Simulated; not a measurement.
**MnPb3: one candidate structure**

Where does MnPb3 go from the start given, Cu3Au (L1_2) type (Pm-3m, No. 221)?

Method: DFT PBE, scalar-relativistic, plane waves, PAW.

1 further run of the same task is left out (it didn't finish).

### 1 The structure to begin with

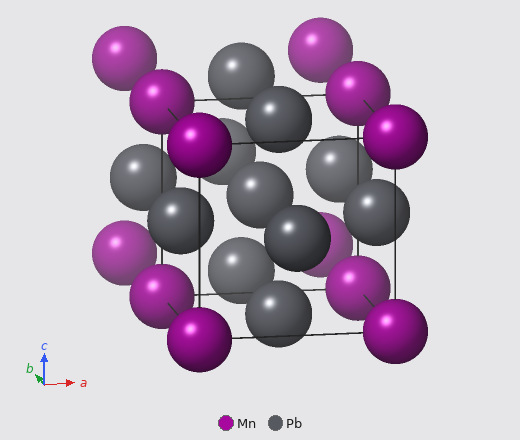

Start, viewed slightly off an axis; manganese purple, lead dark grey. 1×2×1 cells are drawn. Atoms on the faces are drawn again on the opposite ones.

Structure file:

```cif
data_structure
_symmetry_space_group_name_H-M 'P 1'
_symmetry_Int_Tables_number 1
_cell_length_a 4.6903
_cell_length_b 4.6903
_cell_length_c 4.6903
_cell_angle_alpha 90.000
_cell_angle_beta 90.000
_cell_angle_gamma 90.000
_cell_volume 103.18
loop_
_atom_site_label
_atom_site_type_symbol
_atom_site_fract_x
_atom_site_fract_y
_atom_site_fract_z
_atom_site_occupancy
Mn1 Mn 0.00000 0.00000 0.00000 1
Pb1 Pb 0.00000 0.50000 0.50000 1
Pb2 Pb 0.50000 0.00000 0.50000 1
Pb3 Pb 0.50000 0.50000 0.00000 1
```

### 2 Quick check of gap, pressure and forces

File input.yaml:

```yaml
crystal:
  lattice:
    - [4.6902609675, 0.0, 0.0]
    - [0.0, 4.6902609675, 0.0]
    - [0.0, 0.0, 4.6902609675]
  atoms:
    - { symbol: Mn, position: [0.0, 0.0, 0.0], spin: 4.0 }
    - { symbol: Pb, position: [0.0, 0.5, 0.5] }
    - { symbol: Pb, position: [0.5, 0.0, 0.5] }
    - { symbol: Pb, position: [0.5, 0.5, 0.0] }
basis:
  ecutwfc: 420
kpoints:
  mp_grid: { grid: [4, 4, 4] }
hamiltonian:
  xc: pbe
scf:
  occupations: { method: gaussian, width: 0.1 }
  lower_state_search: "off"
output:
  forces: true
  stress: true
  eigenvalues: true
  populations: true
magnetization:
  spin_polarized: true
```

On the command line:

```bash
$ dft run input.yaml --threads 1 --pin off --max-ram 2560MiB --backend cpu --events-out ev --progress --plain --runs-dir out
```

The program printed, shortened:

```text
Warning: RAYON_NUM_THREADS=1 ignored (pool sized by the plan → 1); use --threads N
[...]
Pseudopotentials: kind: paw
Pseudopotential: Mn, paw, valence charge 15, recommended cutoff 420 eV (normal), Mn.paw
Pseudopotential: Pb, paw, valence charge 14, recommended cutoff 420 eV (normal), Pb.paw
Functional definition: PBE
[...]
Crystal: 4 atoms, lattice volume = 103.179 Å³
Basis set: ecut = 420 eV, 2007 PW (Γ), exchange–correlation on 64×64×64 points (8 copies of the dense FFT grid, shifted against one another)
Bands: 37, of which v1, the nominal top of the filled ones, is band 29 counted from 1 (28 counted from 0)
Symmetry: 48 space group operations
Space group: Pm-3m (ITA 221), of the structure as read, at distance tolerance 4.7e-5 Å
Magnetic group: BNS 221.92 (UNI 1594), of the structure as read, at distance tolerance 4.7e-5 Å
k-points: 10 of 64
[...]
Starting moments: Σ|m| = 4 μB on 1 of 4 sites
[...]
SCF iter   1: F=—  HF=-39625.747567 eV  |F-HF|=—  |Δ(HF+E_count)|=         —  Δρ=2.73e-1 (↑5.83e-2 ↓2.73e-1)  dr2=1.52e2  dr2_m=1.15e1  M=0.569 μB ∫|m|=0.689 μB  β_m=0.30  ethr=3.10e-3  ⟨swp⟩=8.1  Hψ=3398  notcnv=0
[...]
spin=Collinear: Resta preconditioning applied to the charge; magnetization (m = ρ↑ − ρ↓) channel mixes plain (no charge-response kernel on spin).
[...]
spin=Collinear: Kerker preconditioning applied to the charge; magnetization (m = ρ↑ − ρ↓) channel mixes plain (no charge-response kernel on spin).
[...]
SCF iter  11: F=-39616.529428 eV  HF=-39616.529428 eV  |F-HF|=1.06e-8  |Δ(HF+E_count)|=   3.82e-8  Δρ=2.33e-6 (↑1.74e-6 ↓2.33e-6)  dr2=2.69e-8  dr2_m=9.02e-10  M=4.348 μB ∫|m|=4.636 μB  ethr=1.75e-10  ⟨swp⟩=11.6  Hψ=3624  notcnv=0
[...]
SCF converged after 11 iterations
Magnetization: 4.3481 μB (30.6741 up, 26.3259 down)
Absolute magnetization: 4.6342 μB (∫|ρ↑−ρ↓|, with the PAW one-centre terms)
Spin contamination: 0.2504 ħ² per cell (⟨S²⟩ above its minimum at these occupations)
Per-site moments (μB) at R_I (Å): [(4.266101428394399, 1.3680625759572038), (0.0013099357596829183, 1.3680625759572038), (0.0013099357596828456, 1.3680625759572038), (0.0013099357596833684, 1.3680625759572038)]
Free energy (F): -39616.529428 eV
[...]
E sigma→0 (E₀):  -39616.522078 eV
Entropy (-TS):   -0.014700 eV (-3.675 meV/atom)
Fermi energy:    11.932123 eV
[...]
--- Forces (eV/Å), atoms counted from 1 ---
  atom   1  Mn    -0.00000000     0.00000000     0.00000000
  atom   2  Pb     0.00000000    -0.00000000     0.00000000
  atom   3  Pb     0.00000000    -0.00000000     0.00000000
  atom   4  Pb     0.00000000     0.00000000     0.00000000
[...]
--- Stress (GPa, compression-positive) ---
        3.914406       0.000000       0.000000
        0.000000       3.914406       0.000000
        0.000000       0.000000       3.914406
  P = ⅓ Tr σ = 3.9144 GPa (39.144 kbar)
--- Band table (eV; the first three rows and the last of 20) ---
[...]
--- Löwdin populations: 4 sites ---
  site symbol       q [e]    m [muB]
     0     Mn     14.1609     4.3368
     1     Pb     14.2009    -0.0065
     2     Pb     14.2009    -0.0065
     3     Pb     14.2009    -0.0065
  spilling = 0.004147 (of n_electrons = 57.000000)
```

It took 8.1 s on 1 thread of Arm Neoverse V1, shared host; peak memory 0.39 GiB.

By site:

```
atom  moment in the atom's sphere (μB)  Löwdin electrons
 Mn1                              4.27             14.16
 Pb2                              0.00             14.20
 Pb3                              0.00             14.20
 Pb4                              0.00             14.20
```

The Löwdin counts miss 0.24 of the 57 electrons, which the atomic orbitals do not span, so they are no charges.

The probe gives pressure 3.9 GPa, largest force 0.00 eV/Å, gap on this mesh none (metal). The gap decides the next run's mesh: 10×10×10 points.

### 3 Full relaxation

File input.yaml:

```yaml
crystal:
  lattice:
    - [4.6902609675, 0.0, 0.0]
    - [0.0, 4.6902609675, 0.0]
    - [0.0, 0.0, 4.6902609675]
  atoms:
    - { symbol: Mn, position: [0.0, 0.0, 0.0], spin: 4.69 }
    - { symbol: Pb, position: [0.0, 0.5, 0.5] }
    - { symbol: Pb, position: [0.5, 0.0, 0.5] }
    - { symbol: Pb, position: [0.5, 0.5, 0.0] }
basis:
  ecutwfc: 420
kpoints:
  mp_grid: { grid: [10, 10, 10] }
hamiltonian:
  xc: pbe
scf:
  occupations: { method: gaussian, width: 0.1 }
output:
  forces: true
  stress: true
  eigenvalues: true
  populations: true
  write_density: true
  write_potential: true
  elf: true
  volumetric_format: npy
magnetization:
  spin_polarized: true
relax:
  adjacent_minimum: "off"
  f_tol: 0.01
  max_steps: 80
  cell: { stress_tol: 0.05 }
```

On the command line:

```bash
$ dft run input.yaml --threads 1 --pin off --max-ram 2560MiB --backend cpu --events-out ev --progress --plain --runs-dir out
```

The program printed:

```text
Warning: RAYON_NUM_THREADS=1 ignored (pool sized by the plan → 1); use --threads N
Engine: dft, aarch64-unknown-linux-gnu
[... 4 set-up lines as earlier in the session ...]
  parameter kappa = 0.804
  parameter beta = 0.06672455060314922
  exchange = pbe_x(kappa = kappa, mu = beta*pi^2/3)
  correlation = pbe_c(beta = beta)
Crystal: 4 atoms, lattice volume = 103.179 Å³
Basis set: ecut = 420 eV, 2007 PW (Γ), exchange–correlation on 64×64×64 points (8 copies of the dense FFT grid, shifted against one another)
Bands: 38, of which v1, the nominal top of the filled ones, is band 29 counted from 1 (28 counted from 0)
[... 2 set-up lines as earlier in the session ...]
Magnetic group: BNS 221.92 (UNI 1594), of the structure as read, at distance tolerance 4.7e-5 Å
k-points: 56 of 1000
Non-local potential: Mn, projectors of the file, l = 0: 3, l = 1: 2, l = 2: 3, l = 3: 1
Non-local potential: Pb, projectors of the file, l = 0: 2, l = 1: 2, l = 2: 2, l = 3: 2
PAW form: soft (Blöchl's): semilocal exchange-correlation on the pseudo side does not see the compensation charge
PAW one-centre angular grid: Mn, 590 points (default); XC on 64 Gauss nodes
PAW one-centre angular grid: Pb, 590 points (default); XC on 64 Gauss nodes
Initial density: superposition of atomic densities (chi_scale 0.1, normalization cell, long waves kept (reshape's long-wave potential 0.00 eV rms))
Starting moments: Σ|m| = 4.69 μB on 1 of 4 sites
Initial wavefunctions: pseudopotential atomic-orbital guess
Functional: x = pbe(κ = 0.804, μ = 0.2195149727645171), c = pbe(β = 0.06672455060314922)
SCF iter   1: F=—  HF=-39617.159933 eV  |F-HF|=—  |Δ(HF+E_count)|=         —  Δρ=5.18e-2 (↑3.32e-2 ↓5.18e-2)  dr2=1.07e1  dr2_m=1.10e-1  M=3.982 μB ∫|m|=4.326 μB  β_m=0.30  ethr=3.10e-3  ⟨swp⟩=8.9  Hψ=20434  notcnv=0  defer=12
Mixer restart at iter 1: flushing history
preconditioner: auto → Kerker (q_TF=auto, 2.471 Å⁻¹)  [metal: Δε(μ)=0.005 eV  Ē_g=14.376 eV  σ=0.100 eV  W_gap=0.03  n_scr=26 (ndim 8)  ℏωp=25.6 eV  f_vac=0.000  D(μ)=4.16/eV (n_scr^D=32)]
spin=Collinear: Kerker preconditioning applied to the charge; magnetization (m = ρ↑ − ρ↓) channel mixes plain (no charge-response kernel on spin).
SCF iter   2: F=—  HF=-39616.988267 eV  |F-HF|=—  |Δ(HF+E_count)|=   1.72e-1  Δρ=2.53e-2 (↑1.13e-2 ↓2.53e-2)  dr2=3.00e0  dr2_m=8.58e-2  M=4.060 μB ∫|m|=4.442 μB  β_m=0.40  ethr=3.10e-3  ⟨swp⟩=3.0  Hψ=9602  notcnv=0  defer=260
SCF iter   3: F=—  HF=-39616.765111 eV  |F-HF|=—  |Δ(HF+E_count)|=   2.23e-1  Δρ=1.09e-2 (↑8.38e-3 ↓1.09e-2)  dr2=7.07e-1  dr2_m=4.03e-2  M=4.059 μB ∫|m|=4.467 μB  β_m=0.59  ethr=3.10e-3  ⟨swp⟩=2.7  Hψ=6393  notcnv=0  defer=277
SCF iter   4: F=—  HF=-39616.536157 eV  |F-HF|=—  |Δ(HF+E_count)|=   2.29e-1  Δρ=5.62e-3 (↑4.40e-3 ↓5.62e-3)  dr2=7.16e-2  dr2_m=9.02e-4  M=4.071 μB ∫|m|=4.524 μB  β_m=0.78  ethr=1.24e-3  ⟨swp⟩=3.3  Hψ=7352  notcnv=0  defer=279
SCF iter   5: F=—  HF=-39616.587970 eV  |F-HF|=—  |Δ(HF+E_count)|=         —  Δρ=3.89e-3 (↑1.44e-3 ↓3.89e-3)  dr2=8.91e-3  dr2_m=6.23e-3  M=4.145 μB ∫|m|=4.603 μB  β_m=0.78  ethr=1.26e-4  ⟨swp⟩=2.1  Hψ=6621  notcnv=0  defer=276
Mixer restart at iter 5: flushing history
SCF iter   6: F=—  HF=-39616.591821 eV  |F-HF|=—  |Δ(HF+E_count)|=   3.85e-3  Δρ=1.99e-3 (↑1.99e-3 ↓1.12e-3)  dr2=1.01e-3  dr2_m=2.03e-3  M=4.156 μB ∫|m|=4.617 μB  β_m=0.89  ethr=1.56e-5  ⟨swp⟩=2.1  Hψ=7933  notcnv=0  defer=276
SCF iter   7: F=—  HF=-39616.591303 eV  |F-HF|=—  |Δ(HF+E_count)|=   5.19e-4  Δρ=1.01e-3 (↑7.87e-4 ↓1.01e-3)  dr2=3.31e-3  dr2_m=2.56e-5  M=4.163 μB ∫|m|=4.626 μB  β_m=0.81  ethr=1.77e-6  ⟨swp⟩=2.0  Hψ=7945  notcnv=0  defer=276
SCF iter   8: F=—  HF=-39616.590743 eV  |F-HF|=—  |Δ(HF+E_count)|=   5.59e-4  Δρ=2.36e-4 (↑1.21e-4 ↓2.36e-4)  dr2=7.69e-5  dr2_m=7.05e-6  M=4.161 μB ∫|m|=4.625 μB  β_m=0.90  ethr=1.77e-6  ⟨swp⟩=2.0  Hψ=7834  notcnv=0  defer=276
SCF iter   9: F=—  HF=-39616.590781 eV  |F-HF|=—  |Δ(HF+E_count)|=   3.76e-5  Δρ=6.17e-5 (↑6.17e-5 ↓5.34e-5)  dr2=1.81e-5  dr2_m=4.90e-8  M=4.159 μB ∫|m|=4.623 μB  β_m=0.95  ethr=1.35e-7  ⟨swp⟩=1.9  Hψ=6212  notcnv=0  defer=275
SCF iter  10: F=—  HF=-39616.590779 eV  |F-HF|=—  |Δ(HF+E_count)|=   1.87e-6  Δρ=2.68e-5 (↑1.58e-5 ↓2.68e-5)  dr2=2.16e-6  dr2_m=4.18e-8  M=4.160 μB ∫|m|=4.623 μB  β_m=0.98  ethr=3.17e-8  ⟨swp⟩=2.1  Hψ=5203  notcnv=0  defer=275
SCF iter  11: F=—  HF=-39616.590779 eV  |F-HF|=—  |Δ(HF+E_count)|=   1.69e-7  Δρ=5.16e-6 (↑5.16e-6 ↓3.28e-6)  dr2=5.40e-8  dr2_m=9.78e-9  M=4.160 μB ∫|m|=4.623 μB  β_m=0.98  ethr=3.78e-9  ⟨swp⟩=1.8  Hψ=4783  notcnv=0  defer=275
SCF iter  12: F=-39616.590779 eV  HF=-39616.590779 eV  |F-HF|=3.47e-8  |Δ(HF+E_count)|=   5.94e-9  Δρ=3.94e-6 (↑1.70e-6 ↓3.94e-6)  dr2=4.12e-8  dr2_m=1.34e-9  M=4.160 μB ∫|m|=4.623 μB  ethr=9.48e-11  ⟨swp⟩=13.8  Hψ=32396  notcnv=0
SCF 1 converged in 12 iterations: F = -39616.590779 eV  dr2 = 4.12e-8
relax step   1: F+E_penalty+E_count = -39616.59077860 eV  Δ(F+E_penalty+E_count) = +0.000e0 eV  max|allowed force component| = 1.051e-28 eV/Å  Δτ_max = 0.0000 Å  P = +3.783 GPa  Ω = 103.179 Å³  (12 SCF iters, dr2 threshold 1.00e-7 eV, accepted)
[... 18 lines left out ...]
relax step   2: F+E_penalty+E_count = -39616.66775182 eV  Δ(F+E_penalty+E_count) = -7.697e-2 eV  max|allowed force component| = 4.579e-29 eV/Å  Δτ_max = 0.0000 Å  P = -0.887 GPa  Ω = 113.346 Å³  energy of the carried Pulay correction = -1.777e-3 eV  (9 SCF iters, dr2 threshold 4.00e-7 eV, accepted)
[... 14 lines left out ...]
relax step   3: F+E_penalty+E_count = -39616.67473799 eV  Δ(F+E_penalty+E_count) = -6.986e-3 eV  max|allowed force component| = 2.669e-29 eV/Å  Δτ_max = 0.0000 Å  P = -0.121 GPa  Ω = 111.265 Å³  energy of the carried Pulay correction = -1.427e-3 eV  (8 SCF iters, dr2 threshold 4.00e-7 eV, accepted)
[... 13 lines left out ...]
relax step   4: F+E_penalty+E_count = -39616.67490652 eV  Δ(F+E_penalty+E_count) = -1.685e-4 eV  max|allowed force component| = 2.307e-29 eV/Å  Δτ_max = 0.0000 Å  P = -0.005 GPa  Ω = 110.966 Å³  energy of the carried Pulay correction = -1.376e-3 eV  (8 SCF iters, dr2 threshold 3.67e-8 eV, accepted)
[... 15 lines left out ...]
relax step   5: F+E_penalty+E_count = -39616.67626492 eV  Δ(F+E_penalty+E_count) = -1.358e-3 eV  max|allowed force component| = 2.524e-29 eV/Å  Δτ_max = 0.0000 Å  P = -0.006 GPa  Ω = 110.966 Å³  stress off target by 5.82e-3 GPa  SCF on the basis re-selected at this cell (its energy is not comparable with the rows above)  (9 SCF iters)
basis re-selected at this cell: Δ(F+E_penalty+E_count) = -1.358e-3 eV, ΔP = -0.001 GPa vs the last step (what re-selecting the basis moved, of the pressure what is left beyond the Pulay correction that the steps carried, after the strain that the cell walked since its last selection, with what the two solves' SCF thresholds leave and, on support functions, any second-order correction that the steps lacked; it is no measure of the basis error at this ecutwfc). The dense FFT grid was sized anew with the basis: this SCF ran on 36×36×36 points, the steps before it on 32×32×32, so part of this shift can come from that change (see relax.cell in the input reference). This SCF's stress stands 5.82e-3 GPa from its target on what of the cell is left free (relax.cell.stress_tol is 5.00e-2 GPa) and its largest allowed force component is 2.52e-29 eV/Å (relax.f_tol is 1.00e-2 eV/Å): within both
SCF converged after 9 iterations
Magnetization: 4.2743 μB (30.6372 up, 26.3628 down)
Absolute magnetization: 4.7410 μB (∫|ρ↑−ρ↓|, with the PAW one-centre terms)
Spin contamination: 0.3253 ħ² per cell (⟨S²⟩ above its minimum at these occupations)
Per-site moments (μB) at R_I (Å): [(4.379870743331154, 1.4016468230493548), (-0.04272981237473807, 1.4016468230493548), (-0.04272981237473801, 1.4016468230493548), (-0.04272981237473791, 1.4016468230493548)]
Free energy (F): -39616.676265 eV
Harris-Foulkes:  -39616.676265 eV  (|F-HF|=1.46e-11)
Internal energy: -39616.662415 eV  (E = F + TS)
E sigma→0 (E₀):  -39616.669340 eV
Entropy (-TS):   -0.013849 eV (-3.462 meV/atom)
Fermi energy:    10.985983 eV
--- Per-component energies (eV) ---
  E_band       = -416.111198
  E_kinetic    = 1166.240193
  E_local      = -5380.228553  (includes V_loc(G=0)·N_el)
  E_nonlocal   = 1301.537408
  E_hartree    = 2175.572163
  E_xc         = -771.903896
  E_vxc        = -537.581795  (∫ρ·V_xc dr)
  E_paw        = -32525.680745  (= ΣΔE_a)
  E_vpaw       = -1317.222898  (= ΣTr[D̂ρ^β])
  E_aug_tail   = 0.000143  (compensation charges beyond the density's cutoff)
  E_ewald      = -5582.199130
  E_smearing   = -0.013849  (= −TS)
  E_closure    = 0.000000  (closes the sum)
  Σ components = -39616.676265   (vs F -39616.676265, Δ=0.00e0)
--- Forces (eV/Å), atoms counted from 1 ---
  atom   1  Mn     0.00000000    -0.00000000    -0.00000000
  atom   2  Pb     0.00000000     0.00000000     0.00000000
  atom   3  Pb     0.00000000    -0.00000000     0.00000000
  atom   4  Pb    -0.00000000    -0.00000000     0.00000000
  max |Σ_I F_I| component: 6.73e-29 eV/Å
--- Stress (GPa, compression-positive) ---
       -0.005818      -0.000000      -0.000000
       -0.000000      -0.005818      -0.000000
       -0.000000      -0.000000      -0.005818
  P = ⅓ Tr σ = -0.0058 GPa (-0.058 kbar)
--- Band table (eV; the first three rows and the last of 112) ---
  k-point 0 ↑: bands = ["-70.9226", "-39.6761", "-39.6761", "-39.6761", "-6.2471", "-6.2471", "-6.2471", "-6.2364", "-6.0567", "-6.0567", "-5.9196", "-5.9196", "-5.9196", "-5.8762", "-5.8762", "-5.7450", "-5.7245", "-5.7245", "-5.7245", "-0.5114", "4.4604", "4.4604", "7.9276", "7.9276", "7.9276", "8.0491", "8.0491", "8.1151", "8.1151", "8.1151", "10.4530", "13.5769", "13.5769", "13.5769", "14.6422", "14.6422", "14.6422", "17.5261"]
[... 3 lines left out ...]
--- Relaxed structure (4 steps of the walk, 4 accepted, 1 SCFs on fresh bases) ---
  F+E_penalty+E_count = -39616.67626492 eV   max|allowed force component| = 2.524e-29 eV/Å   (the final SCF, on the basis selected at the relaxed cell)
  cell:  # Å, volume = 110.9657 Å³
    - [4.805401083184386, 6.2592723192585165e-34, -3.851859888774472e-34]
    - [8.82717891177483e-34, 4.805401083184386, 0.0]
    - [-3.851859888774472e-34, 0.0, 4.805401083184386]
  atoms:
    - { symbol: Mn, position: [3.892365703668583e-35, -6.415987423517294e-37, -3.4218599592818406e-36] }
    - { symbol: Pb, position: [-4.833377192475681e-35, 0.5, 0.5] }
    - { symbol: Pb, position: [0.5, -6.415987423673058e-37, 0.5] }
    - { symbol: Pb, position: [0.5, 0.5, 3.111098122547316e-48] }
--- Löwdin populations: 4 sites ---
  site symbol       q [e]    m [muB]
     0     Mn     14.1625     4.4628
     1     Pb     14.2063    -0.0734
     2     Pb     14.2063    -0.0734
     3     Pb     14.2063    -0.0734
  spilling = 0.003833 (of n_electrons = 57.000000)
```

Run time: 3.3 min. Hardware: 1 thread of Arm Neoverse V1, shared host; peak memory 0.63 GiB.

The steps of the relaxation:

| step | energy from step 1 (eV/cell) | largest force component (eV/Å) | pressure (GPa) | volume (Å³) |
| --- | --- | --- | --- | --- |
| 1 | 0.0000 | 0.0000 | 3.78 | 103.18 |
| 2 | -0.0770 | 0.0000 | -0.89 | 113.35 |
| 3 | -0.0840 | 0.0000 | -0.12 | 111.26 |
| 4 | -0.0841 | 0.0000 | 0.00 | 110.97 |
| 5 | -0.0855 | 0.0000 | -0.01 | 110.97 |

Step 1 is the start. Step 5 repeats the geometry before it on a plane-wave basis chosen anew for that cell, so its energy need not be comparable with the rows above.

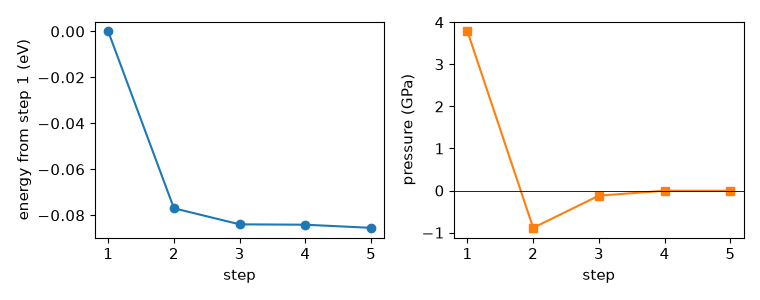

Energy and pressure along the relaxation.

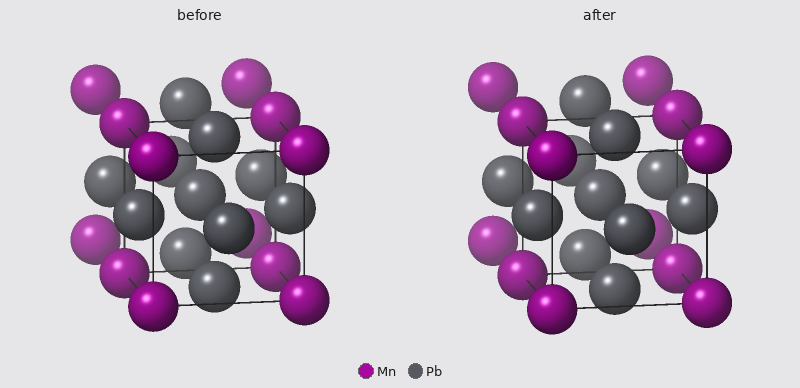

Before and after, at one scale.

|  | before | after | change |
| --- | --- | --- | --- |
| a (Å) | 4.690 | 4.805 | +2.5 % |
| b (Å) | 4.690 | 4.805 | +2.5 % |
| c (Å) | 4.690 | 4.805 | +2.5 % |
| volume (Å³/atom) | 25.79 | 27.74 | +7.5 % |
| shortest distance (Å) | 3.317 | 3.398 | +2.5 % |
| space group (0.01 Å) | Pm-3m | Pm-3m | same |

The run keeps the 48 symmetry operations of the start, so it could not have lowered the symmetry.

Per atom:

| atom | moment in the atom's sphere (μB) | Löwdin electrons |
| --- | --- | --- |
| Mn1 | 4.38 | 14.16 |
| Pb2 | -0.04 | 14.21 |
| Pb3 | -0.04 | 14.21 |
| Pb4 | -0.04 | 14.21 |

The Löwdin counts miss 0.22 of the 57 electrons, which the atomic orbitals do not span, so they are no charges.

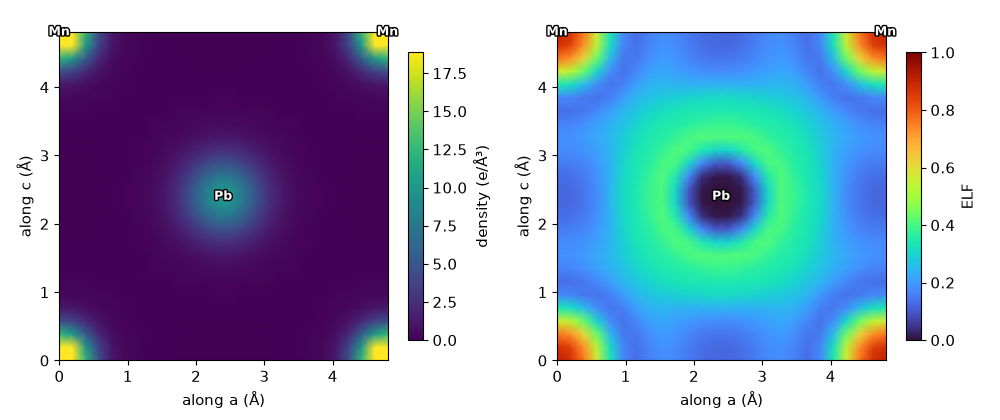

Density (left) and ELF (right) in a lattice plane of the grid's cell (edges 4.81 and 4.81 Å, at 1.000 of the third edge), which holds Mn and Pb. Only atoms in the plane are labelled; the density scale stops at 18.86 e/Å³. Both are smooth fields of the valence electrons: close to the nuclei they are not physical.

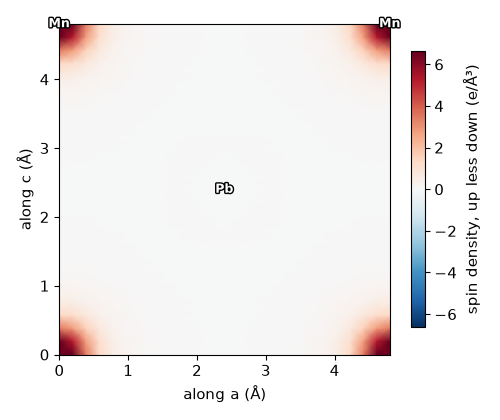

Spin density in a lattice plane of the grid's cell (edges 4.81 and 4.81 Å, at 1.000 of the third edge), which holds Mn and Pb.

(Continued in part 2 of 2.)
